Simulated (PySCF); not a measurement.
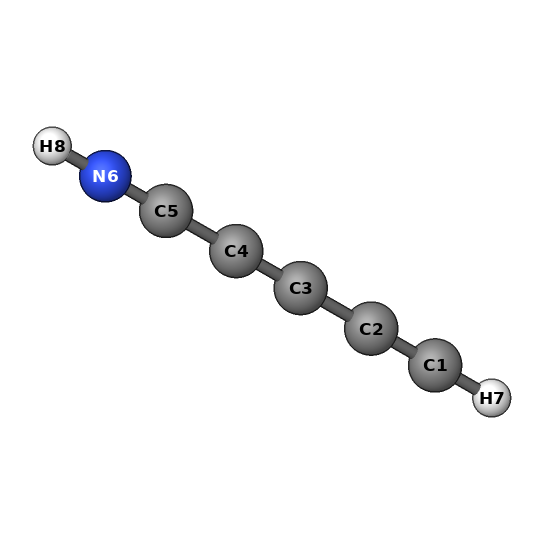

The questions are on isotropic NMR shieldings of the H atoms. State: charge +1, singlet. The geometry was computed by an optimisation with PBE0-D3(BJ)/def2-SVP. No frequency run is at hand to confirm it as a minimum. Method: GIAO PBE0/pcSseg-1 NMR shielding, non-relativistic, IEF-PCM tetrahydrofuran (PySCF 2.14.0).

List the isotropic NMR shieldings of the H atoms.

```csv
atom,σ (ppm)
H7,27.80
H8,25.21
```

Time and hardware: the PBE0/pcSseg-1 NMR shielding run behind this (8 atoms in its input) took 4.5 s of wall time on one thread of Arm Neoverse V2, with a peak memory of 0.53 GiB. The host was shared, so the time is rough.
